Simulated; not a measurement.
# A two-dimensional sheet of Ta₂N of the M2X type: a line through an energy map

How does the energy of a two-dimensional sheet of Ta₂N of the M2X type (3 atoms in the cell) vary with thickness: height of Ta1 above Ta2, all heights scaled alike, at lattice constant a of the sheet (both vectors scaled alike) = 3.030 Å?

Method: DFT PBE+D3(BJ), scalar-relativistic, plane waves, PAW.

20 further runs of the same task are left out: 20 set aside as unsound or not needed.

## 1. The starting structure

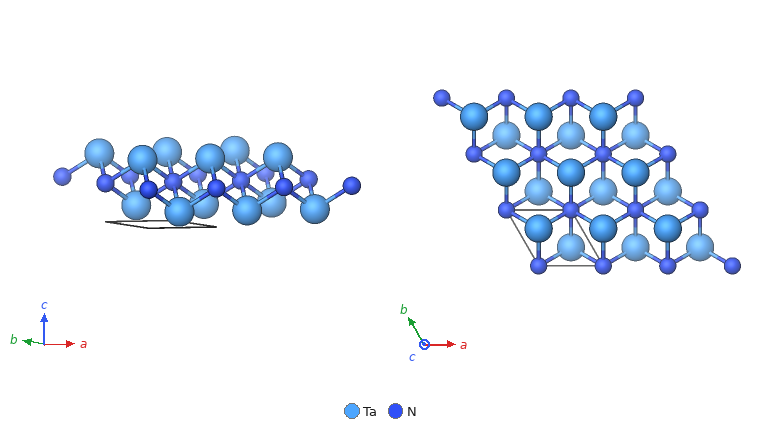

The starting structure, seen from the side (left, normal up) and from above (right) (tantalum blue, nitrogen blue; 3×3 surface cells (two deep in side views), with atoms on the cell's edges repeated; the outline under the slab is one cell, and the vacuum is left out).

Coordinates:

```
CELL_PARAMETERS angstrom
3.03000 0.00000 0.00000
-1.51500 2.62406 0.00000
0.00000 0.00000 30.00000
ATOMIC_POSITIONS crystal
Ta 0.33333 0.66667 0.53723
Ta 0.66667 0.33333 0.46277
N 0.00000 0.00000 0.50000
```

This is the geometry of the first run shown, built on a cell relaxed beforehand with the same method.

## 2. The scan

Atoms count from 1 in the order of the input.

The lattice constant and the thickness of a sheet are varied, nothing relaxed.

The axes are (1) lattice constant a of the sheet (both vectors scaled alike): 7 values from 2.948 to 3.194 Å; (2) thickness: height of Ta1 above Ta2, all heights scaled alike: 7 values from 2.234 to 2.480 Å.

Nothing else is relaxed. Points are written as (first, second).

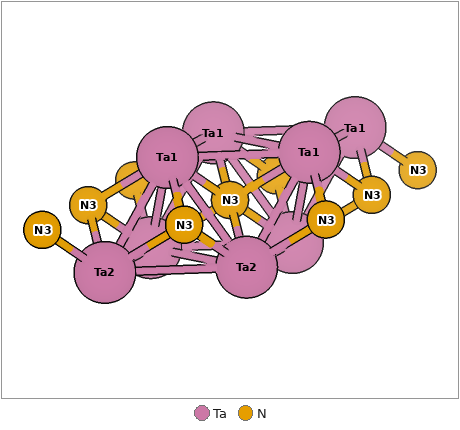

The geometry at (3.030 Å, 2.234 Å).

## 3. Grid point (3.030 Å, 2.234 Å)

Along c the cell is not periodic, so the sheet has no images above or below.

input.yaml reads:

```yaml
crystal:
  lattice:
    - [3.03, 0.0, 0.0]
    - [-1.515, 2.6240569735, 0.0]
    - [0.0, 0.0, 30.0]
  atoms:
    - { symbol: Ta, position: [0.3333333333, 0.6666666667, 0.5372333333] }
    - { symbol: Ta, position: [0.6666666667, 0.3333333333, 0.4627666667] }
    - { symbol: "N", position: [0.0, 0.0, 0.5] }
  periodic: [true, true, false]
basis:
  ecutwfc: 420
kpoints:
  mp_grid: { grid: [15, 15, 1] }
hamiltonian:
  xc: pbe
  pseudopotentials: { kind: paw, paw: { folder: soft_1 } }
  dispersion: d3bj
scf:
  occupations: { method: gaussian, width: 0.1 }
output:
  forces: true
  stress: true
  eigenvalues: true
```

The run is started by

```sh
$ dft run input.yaml --threads 1 --pin off --max-ram 3072MiB --backend cpu --events-out ev --progress --plain --runs-dir out
```

Standard output, shortened:

```text
Warning: RAYON_NUM_THREADS=1 ignored (pool sized by the plan → 1); use --threads N
[...]
Pseudopotentials: kind: paw
Pseudopotential: Ta, paw, valence charge 13, recommended cutoff 420 eV (normal), <dir>
Pseudopotential: N, paw, valence charge 5, recommended cutoff 420 eV (normal), <dir>
Functional definition: PBE
[...]
Crystal: 3 atoms, lattice volume = 238.527 Å³
Basis set: ecut = 420 eV, 4589 PW (Γ), exchange–correlation on 48×48×432 points (8 copies of the dense FFT grid, shifted against one another)
Bands: 20, of which v1, the nominal top of the filled ones, is band 16 counted from 1 (15 counted from 0)
Symmetry: 12 space group operations
Space group: P-3m1 (ITA 164), of the structure as read, at distance tolerance 6.2e-5 Å
k-points: 27 of 225
[...]
SCF iter   1: F=—  HF=-20253.280310 eV  |F-HF|=—  |Δ(HF+E_count)|=         —  Δρ=5.26e-2  dr2=1.39e1  ethr=3.10e-3  ⟨swp⟩=12.2  Hψ=4456  notcnv=0
[...]
SCF iter   8: F=-20250.485588 eV  HF=-20250.485588 eV  |F-HF|=1.68e-7  |Δ(HF+E_count)|=   7.61e-7  Δρ=4.10e-6  dr2=4.47e-8  ethr=3.23e-10  ⟨swp⟩=18.0  Hψ=4808  notcnv=0
[...]
SCF converged after 8 iterations
Free energy (F): -20250.485588 eV
[...]
E sigma→0 (E₀):  -20250.481377 eV
Entropy (-TS):   -0.008423 eV (-2.808 meV/atom)
Fermi energy:    -4.850184 eV
[...]
--- Forces (eV/Å), atoms counted from 1 ---
  atom   1  Ta     0.00000000     0.00000000     2.10708394
  atom   2  Ta    -0.00000000    -0.00000000    -2.10708394
  atom   3  N     -0.00000000     0.00000000     0.00000000
[...]
--- 2D stress c σ (N/m, compression-positive) ---
       10.244441       0.000000       0.000000
        0.000000      10.244441       0.000000
        0.000000       0.000000       0.000000
  P = ½ c Tr σ = 10.2444 N/m
--- Band table (eV; the first three rows and the last of 27) ---
  k-point 0: bands = ["-73.2550", "-73.1580", "-40.5181", "-39.5472", "-39.4605", "-39.4605", "-39.3374", "-39.3374", "-22.6712", "-14.0495", "-12.0835", "-12.0835", "-7.4190", "-5.9062", "-5.6482", "-5.6482", "-5.5693", "-3.2905", "-3.2390", "-3.2390"]
[...]
```

Wall time 7.4 s (1 thread of Arm Neoverse V2, shared host); peak memory 0.47 GiB.

Read from this run: work function 4.85 eV.

## 4. Grid point (3.030 Å, 2.275 Å)

Changes to input.yaml since step 3:

```diff
@@ -6,4 +6,4 @@
   atoms:
-    - { symbol: Ta, position: [0.3333333333, 0.6666666667, 0.5372333333] }
-    - { symbol: Ta, position: [0.6666666667, 0.3333333333, 0.4627666667] }
+    - { symbol: Ta, position: [0.3333333333, 0.6666666667, 0.5379166667] }
+    - { symbol: Ta, position: [0.6666666667, 0.3333333333, 0.4620833333] }
     - { symbol: "N", position: [0.0, 0.0, 0.5] }
@@ -24 +24,5 @@
   eigenvalues: true
+  write_density: true
+  write_potential: true
+  elf: true
+  volumetric_format: npy
```

The run is started by

```sh
$ dft run input.yaml --threads 1 --pin off --max-ram 3072MiB --backend cpu --events-out ev --progress --plain --runs-dir out
```

Standard output, shortened:

```text
[...]
WARN: The input density's exchange-correlation potential varies sharply where the density is thin. Do not read a vacuum level from v_tot or v_xc, or from such a field of the output density. On a cell that repeats whose density bears no net charge and no dipole along the vacuum's axis use [...]
SCF converged after 8 iterations
Free energy (F): -20250.560065 eV
[...]
E sigma→0 (E₀):  -20250.556697 eV
Entropy (-TS):   -0.006735 eV (-2.245 meV/atom)
Fermi energy:    -4.868696 eV
[...]
--- Forces (eV/Å), atoms counted from 1 ---
  atom   1  Ta     0.00000000     0.00000000     1.52601498
  atom   2  Ta    -0.00000000    -0.00000000    -1.52601498
  atom   3  N     -0.00000000     0.00000000     0.00000000
[...]
--- 2D stress c σ (N/m, compression-positive) ---
        8.442032       0.000000       0.000000
        0.000000       8.442032       0.000000
        0.000000       0.000000       0.000000
  P = ½ c Tr σ = 8.4420 N/m
--- Band table (eV; the first three rows and the last of 27) ---
  k-point 0: bands = ["-73.3140", "-73.2298", "-40.5328", "-39.6363", "-39.5003", "-39.5003", "-39.3935", "-39.3935", "-22.6450", "-13.9933", "-11.9301", "-11.9301", "-7.5104", "-5.9186", "-5.6938", "-5.5841", "-5.5841", "-3.3741", "-3.2868", "-3.2868"]
[...]
```

Wall time 11 s (1 thread of Arm Neoverse V2, shared host); peak memory 0.47 GiB.

Read from this run: work function 4.87 eV.

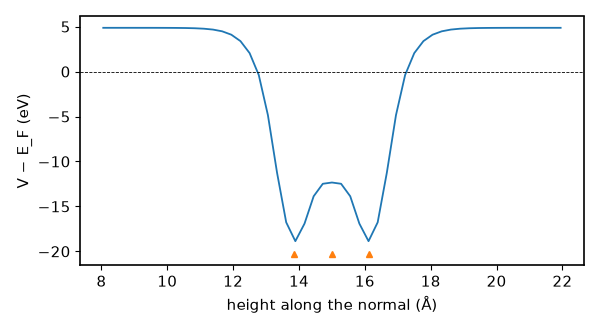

Plane-averaged electrostatic potential energy of an electron across the slab, counted from the Fermi level; triangles mark the atomic planes. The flat parts are the vacuum levels.

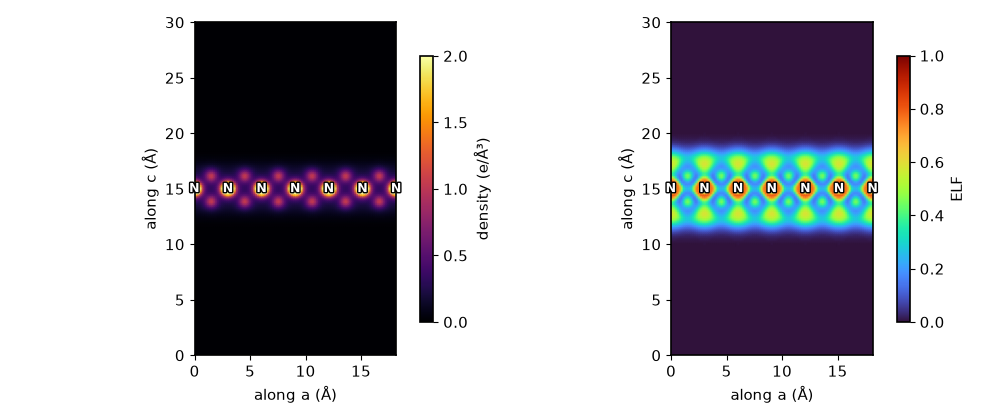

Density (left) and ELF (right) in a lattice plane of the grid's cell (edges 3.03 and 30.00 Å, at 0.000 of the third edge), which holds N. Only atoms in the plane are labelled; the density scale stops at 2.00 e/Å³. Both are smooth fields of the valence electrons: close to the nuclei they are not physical.

Outside the cores ELF peaks at 0.83 between the atoms, 1.9 Å from Ta; 0.80 in the shell around N, 0.6 Å from N; 0.59 outside the outer layer, 2.0 Å from Ta.

## 5. Changing settings: xc revpbe, n_extra_bands 32

Changes to input.yaml since step 4:

```diff
@@ -15,3 +15,3 @@
 hamiltonian:
-  xc: pbe
+  xc: revpbe
   pseudopotentials: { kind: paw, paw: { folder: soft_1 } }
@@ -20,9 +20,6 @@
   occupations: { method: gaussian, width: 0.1 }
+  n_extra_bands: 32
 output:
   forces: true
+  eigenvalues: true
   stress: true
-  eigenvalues: true
-  write_density: true
-  write_potential: true
-  elf: true
-  volumetric_format: npy
```

The run is started by

```sh
$ dft run input.yaml --threads 1 --pin off --max-ram 3072MiB --backend cpu --events-out ev --progress --plain --runs-dir out
```

Standard output:

```text
Warning: RAYON_NUM_THREADS=1 ignored (pool sized by the plan → 1); use --threads N
scf.n_extra_bands = 32 over 16 filled bands (N_el = 31.0): the run solves 48 bands
Engine: dft, aarch64-unknown-linux-gnu
[... 3 set-up lines as earlier in the session ...]
Functional definition: revPBE
  parameter kappa = 1.245
  parameter beta = 0.06672455060314922
  exchange = pbe_x(kappa = kappa, mu = beta*pi^2/3)
  correlation = pbe_c(beta = beta)
Crystal: 3 atoms, lattice volume = 238.527 Å³
Basis set: ecut = 420 eV, 4589 PW (Γ), exchange–correlation on 48×48×432 points (8 copies of the dense FFT grid, shifted against one another)
Bands: 48, of which v1, the nominal top of the filled ones, is band 16 counted from 1 (15 counted from 0)
[... 2 set-up lines as earlier in the session ...]
k-points: 27 of 225
Non-local potential: Ta, projectors of the file, l = 0: 3, l = 1: 2, l = 2: 2, l = 3: 1
Non-local potential: N, projectors of the file, l = 0: 2, l = 1: 2, l = 2: 1
PAW form: soft (Blöchl's): semilocal exchange-correlation on the pseudo side does not see the compensation charge
PAW frozen core: Ta, regenerated for the run's functional, and the local potential with it (the file was generated under x = pbe(κ = 0.804, μ = 0.2195149727645171), c = pbe(β = 0.06672455060314922))
PAW frozen core: N, regenerated for the run's functional, and the local potential with it (the file was generated under x = pbe(κ = 0.804, μ = 0.2195149727645171), c = pbe(β = 0.06672455060314922))
PAW one-centre angular grid: Ta, 590 points (default); XC on 64 Gauss nodes
PAW one-centre angular grid: N, 110 points (default); XC on 64 Gauss nodes
Initial density: superposition of atomic densities (neutral atoms: chi_scale 0, normalization atom)
Initial wavefunctions: pseudopotential atomic-orbital guess
Functional: x = revpbe(κ = 1.245, μ = 0.2195149727645171), c = pbe(β = 0.06672455060314922)
SCF iter   1: F=—  HF=-20272.973225 eV  |F-HF|=—  |Δ(HF+E_count)|=         —  Δρ=5.15e-2  dr2=1.32e1  ethr=3.10e-3  ⟨swp⟩=10.9  Hψ=9718  notcnv=0  defer=508
preconditioner: auto → LDOS  [metal: Δε(μ)=0.098 eV  Ē_g=16.771 eV  σ=0.100 eV  W_gap=0.49  n_scr=18 (ndim 8)  ℏωp=8.7 eV  f_vac=0.753  D(μ)=1.78/eV (n_scr^D=10)  β→1.0]
SCF iter   2: F=—  HF=-20270.524660 eV  |F-HF|=—  |Δ(HF+E_count)|=    2.45e0  Δρ=1.88e-2  dr2=1.44e0  ethr=3.10e-3  ⟨swp⟩=4.0  Hψ=2508  notcnv=0  defer=728
SCF iter   3: F=—  HF=-20270.372063 eV  |F-HF|=—  |Δ(HF+E_count)|=   1.53e-1  Δρ=4.76e-3  dr2=1.15e-1  ethr=3.10e-3  ⟨swp⟩=3.6  Hψ=1873  notcnv=0  defer=730
SCF iter   4: F=—  HF=-20270.344969 eV  |F-HF|=—  |Δ(HF+E_count)|=   2.71e-2  Δρ=1.49e-3  dr2=5.72e-3  ethr=3.70e-4  ⟨swp⟩=3.6  Hψ=1914  notcnv=0  defer=733
SCF iter   5: F=—  HF=-20270.345705 eV  |F-HF|=—  |Δ(HF+E_count)|=   7.36e-4  Δρ=2.85e-4  dr2=2.42e-4  ethr=1.85e-5  ⟨swp⟩=3.9  Hψ=1323  notcnv=0  defer=733
SCF iter   6: F=—  HF=-20270.345918 eV  |F-HF|=—  |Δ(HF+E_count)|=   2.12e-4  Δρ=1.06e-4  dr2=4.60e-5  ethr=7.81e-7  ⟨swp⟩=3.9  Hψ=1302  notcnv=0  defer=733
SCF iter   7: F=—  HF=-20270.346080 eV  |F-HF|=—  |Δ(HF+E_count)|=   1.62e-4  Δρ=1.90e-5  dr2=1.80e-6  ethr=1.48e-7  ⟨swp⟩=3.5  Hψ=1436  notcnv=0  defer=733
SCF iter   8: F=-20270.346082 eV  HF=-20270.346082 eV  |F-HF|=1.71e-7  |Δ(HF+E_count)|=   1.68e-6  Δρ=4.78e-6  dr2=8.72e-8  ethr=3.23e-10  ⟨swp⟩=38.9  Hψ=21265  notcnv=0
SCF 1 converged in 8 iterations: F = -20270.346082 eV  dr2 = 8.72e-8
SCF converged after 8 iterations
Free energy (F): -20270.346082 eV
Harris-Foulkes:  -20270.346082 eV  (|F-HF|=1.71e-7)
Internal energy: -20270.339707 eV  (E = F + TS)
E sigma→0 (E₀):  -20270.342894 eV
Entropy (-TS):   -0.006375 eV (-2.125 meV/atom)
Fermi energy:    -4.754567 eV
--- Per-component energies (eV) ---
  E_band       = -932.589770
  E_kinetic    = 920.939947
  E_local      = -68784.894517  (includes V_loc(G=0)·N_el)
  E_nonlocal   = 12.107164
  E_hartree    = 33844.000952
  E_xc         = -703.268874
  E_vxc        = -543.025515  (∫ρ·V_xc dr)
  E_paw        = -16756.247061  (= ΣΔE_a)
  E_vpaw       = -225.670093  (= ΣTr[D̂ρ^β])
  E_aug_tail   = 0.001079  (compensation charges beyond the density's cutoff)
  E_ewald      = 31198.741659
  E_disp       = -1.667647  (pairwise vdW)
  E_core_change = -0.052409  (= ΣΔE_core)
  E_smearing   = -0.006375  (= −TS)
  E_closure    = 0.000000  (closes the sum)
  Σ components = -20270.346082   (vs F -20270.346082, Δ=0.00e0)
--- Forces (eV/Å), atoms counted from 1 ---
  atom   1  Ta     0.00000000     0.00000000     1.67948726
  atom   2  Ta    -0.00000000    -0.00000000    -1.67948726
  atom   3  N      0.00000000     0.00000000     0.00000000
  max |Σ_I F_I| component: 2.22e-16 eV/Å
--- 2D stress c σ (N/m, compression-positive) ---
        8.213882       0.000000       0.000000
        0.000000       8.213882       0.000000
        0.000000       0.000000       0.000000
  P = ½ c Tr σ = 8.2139 N/m
--- Band table (eV; the first three rows and the last of 27) ---
  k-point 0: bands = ["-73.2359", "-73.1519", "-40.4531", "-39.5581", "-39.4156", "-39.4156", "-39.3091", "-39.3091", "-22.5986", "-13.8908", "-11.8263", "-11.8263", "-7.4202", "-5.7998", "-5.5658", "-5.4695", "-5.4695", "-3.2610", "-3.1746", "-3.1746", "-2.0508", "-2.0508", "-1.4225 (-1.4225°)", "-0.3309 (-0.3433°)", "0.1087 (-0.0127°?)", "0.7860", "1.1130", "1.7113", "1.7113", "2.3200", "2.7455", "4.3617", "4.8519", "6.8543", "7.3779", "8.3818", "9.8059", "10.1757", "11.9020", "12.5204", "12.5204", "13.0545", "14.1868", "14.6553", "16.2241", "16.2241", "16.5642", "16.6364"]
  k-point 1: bands = ["-73.2328", "-73.1504", "-40.4439", "-39.5744", "-39.4391", "-39.4291", "-39.3385", "-39.3114", "-22.5577", "-13.7670", "-11.9721", "-11.8065", "-7.2471", "-6.0319", "-5.6513", "-5.4847", "-5.3624", "-3.7098", "-3.2506", "-2.5772", "-2.0334", "-1.8435 (-1.8435°)", "-1.0793 (-1.0794°)", "-0.2219 (-0.2350°)", "0.2302 (0.0926°?)", "0.8881", "1.1626", "1.7118", "1.7307", "2.4231", "2.9046", "4.4610", "4.9778", "6.9499", "7.4891", "8.5153", "9.8488", "10.2714", "11.7499", "12.1944", "12.3510", "13.2605", "13.6156", "14.2242", "15.6281", "15.7264", "16.5216", "16.7582"]
  k-point 2: bands = ["-73.2241", "-73.1465", "-40.4185", "-39.6436", "-39.4838", "-39.4648", "-39.4172", "-39.3199", "-22.4490", "-13.4312", "-12.3014", "-11.7579", "-6.9109", "-6.5489", "-6.0340", "-5.2469", "-5.0588", "-3.7795", "-3.2720", "-2.6624", "-1.4416 (-1.4416°)", "-1.1171 (-1.1171°)", "-0.5335 (-0.5339°)", "0.1035 (0.0885°)", "0.5144 (0.3872°?)", "1.1546", "1.2523", "1.7341", "1.9825", "2.7320", "3.3448", "4.7517", "5.3499", "7.2053", "7.8108", "8.8162", "9.8992", "10.4138", "10.9635", "11.9195", "11.9837", "12.5650", "13.5701", "13.9081", "14.4647", "15.1891", "15.4958", "16.2959"]
  k-point 26: bands = ["-73.1354", "-73.1354", "-40.1666", "-40.1217", "-40.1217", "-39.7587", "-39.5834", "-39.5834", "-21.8740", "-12.6571", "-12.6571", "-11.3526", "-6.2907", "-6.2907", "-6.2894", "-4.3938", "-3.1607", "-3.1607", "-1.2254", "-1.2254", "1.0801", "1.9546", "1.9546", "2.4395", "3.8302", "5.3921 (5.3921°)", "5.3921 (5.3921°)", "5.4417 (5.4417°)", "6.6858 (6.6828°)", "6.6858 (6.6828°)", "6.9230 (6.9135°)", "7.3223 (7.2426°)", "7.3223 (7.2426°)", "7.4212 (7.2754°?)", "7.8242", "7.8242", "7.9590", "8.0950", "8.0950", "8.4407", "8.8103", "8.8103", "9.0521", "9.0521", "9.2284", "9.9271", "10.2555", "10.2555"]
  ° read free of the cell's end (the report's vacuum.weakly_bound_levels)
  °? not known for the slab's own: over its row's bound_up_to_ev there, or no deeper under its free states than its continued_xc_part_ev in size
```

Run time: 17 s. Hardware: 1 thread of Arm Neoverse V2, shared host; peak memory 0.57 GiB.

| run | ending | energy change | gap (eV) | force (eV/Å) | cycles | time |
| --- | --- | --- | --- | --- | --- | --- |
| step 4 | converged | - | 0.00 | 1.53 | 8 | 11 s |
| variant | converged | not comparable | 0.00 | 1.68 | 8 | 17 s |

Total energies don't compare across a change of functional; the largest force goes from 1.53 to 1.68 eV/Å.

## 6. Grid point (3.030 Å, 2.316 Å)

input.yaml reads:

```yaml
crystal:
  lattice:
    - [3.03, 0.0, 0.0]
    - [-1.515, 2.6240569735, 0.0]
    - [0.0, 0.0, 30.0]
  atoms:
    - { symbol: Ta, position: [0.3333333333, 0.6666666667, 0.5386] }
    - { symbol: Ta, position: [0.6666666667, 0.3333333333, 0.4614] }
    - { symbol: "N", position: [0.0, 0.0, 0.5] }
  periodic: [true, true, false]
basis:
  ecutwfc: 420
kpoints:
  mp_grid: { grid: [15, 15, 1] }
hamiltonian:
  xc: pbe
  pseudopotentials: { kind: paw, paw: { folder: soft_1 } }
  dispersion: d3bj
scf:
  occupations: { method: gaussian, width: 0.1 }
output:
  forces: true
  stress: true
  eigenvalues: true
```

The run is started by

```sh
$ dft run input.yaml --threads 1 --pin off --max-ram 3072MiB --backend cpu --events-out ev --progress --plain --runs-dir out
```

Standard output, shortened:

```text
Warning: RAYON_NUM_THREADS=1 ignored (pool sized by the plan → 1); use --threads N
[...]
[... 4 set-up lines as earlier in the session ...]
[...]
Crystal: 3 atoms, lattice volume = 238.527 Å³
Basis set: ecut = 420 eV, 4589 PW (Γ), exchange–correlation on 48×48×432 points (8 copies of the dense FFT grid, shifted against one another)
Bands: 20, of which v1, the nominal top of the filled ones, is band 16 counted from 1 (15 counted from 0)
[... 2 set-up lines as earlier in the session ...]
k-points: 27 of 225
[...]
SCF iter   1: F=—  HF=-20253.238203 eV  |F-HF|=—  |Δ(HF+E_count)|=         —  Δρ=5.22e-2  dr2=1.32e1  ethr=3.10e-3  ⟨swp⟩=12.0  Hψ=4393  notcnv=0
[...]
SCF iter   8: F=-20250.611173 eV  HF=-20250.611173 eV  |F-HF|=1.44e-7  |Δ(HF+E_count)|=   5.71e-7  Δρ=4.37e-6  dr2=4.75e-8  ethr=3.23e-10  ⟨swp⟩=13.4  Hψ=4902  notcnv=0
[...]
SCF converged after 8 iterations
Free energy (F): -20250.611173 eV
[...]
E sigma→0 (E₀):  -20250.608140 eV
Entropy (-TS):   -0.006067 eV (-2.022 meV/atom)
Fermi energy:    -4.881717 eV
[...]
--- Forces (eV/Å), atoms counted from 1 ---
  atom   1  Ta     0.00000000     0.00000000     0.97662895
  atom   2  Ta    -0.00000000    -0.00000000    -0.97662895
  atom   3  N      0.00000000    -0.00000000     0.00000000
[...]
--- 2D stress c σ (N/m, compression-positive) ---
        6.774805      -0.000000       0.000000
       -0.000000       6.774805       0.000000
        0.000000       0.000000       0.000000
  P = ½ c Tr σ = 6.7748 N/m
--- Band table (eV; the first three rows and the last of 27) ---
  k-point 0: bands = ["-73.3629", "-73.2899", "-40.5408", "-39.7146", "-39.5309", "-39.5309", "-39.4384", "-39.4384", "-22.6094", "-13.9299", "-11.7694", "-11.7694", "-7.6062", "-5.9280", "-5.7885", "-5.5179", "-5.5179", "-3.4559", "-3.3181", "-3.3181"]
[...]
```

Wall time 7.5 s (1 thread of Arm Neoverse V2, shared host); peak memory 0.47 GiB.

Read from this run: work function 4.88 eV.

## 7. Point (3.030 Å, 2.357 Å)

Changes to input.yaml since step 6:

```diff
@@ -6,4 +6,4 @@
   atoms:
-    - { symbol: Ta, position: [0.3333333333, 0.6666666667, 0.5386] }
-    - { symbol: Ta, position: [0.6666666667, 0.3333333333, 0.4614] }
+    - { symbol: Ta, position: [0.3333333333, 0.6666666667, 0.5392833333] }
+    - { symbol: Ta, position: [0.6666666667, 0.3333333333, 0.4607166667] }
     - { symbol: "N", position: [0.0, 0.0, 0.5] }
```

The run is started by

```sh
$ dft run input.yaml --threads 1 --pin off --max-ram 3072MiB --backend cpu --events-out ev --progress --plain --runs-dir out
```

Standard output, shortened:

```text
[...]
SCF converged after 8 iterations
Free energy (F): -20250.640985 eV
[...]
E sigma→0 (E₀):  -20250.637911 eV
Entropy (-TS):   -0.006148 eV (-2.049 meV/atom)
Fermi energy:    -4.881921 eV
[...]
--- Forces (eV/Å), atoms counted from 1 ---
  atom   1  Ta    -0.00000000     0.00000000     0.48822571
  atom   2  Ta    -0.00000000    -0.00000000    -0.48822571
  atom   3  N      0.00000000     0.00000000     0.00000000
[...]
--- 2D stress c σ (N/m, compression-positive) ---
        5.169226       0.000000       0.000000
        0.000000       5.169226       0.000000
        0.000000       0.000000       0.000000
  P = ½ c Tr σ = 5.1692 N/m
--- Band table (eV; the first three rows and the last of 27) ---
  k-point 0: bands = ["-73.4100", "-73.3468", "-40.5493", "-39.7891", "-39.5607", "-39.5607", "-39.4807", "-39.4807", "-22.5728", "-13.8671", "-11.6101", "-11.6101", "-7.7094", "-5.9372", "-5.8624", "-5.4578", "-5.4578", "-3.5430", "-3.3411", "-3.3411"]
[...]
```

Run time: 7.5 s. Hardware: 1 thread of Arm Neoverse V2, shared host; peak memory 0.47 GiB.

Read from this run: work function 4.88 eV.

[end of part 1 of 2]
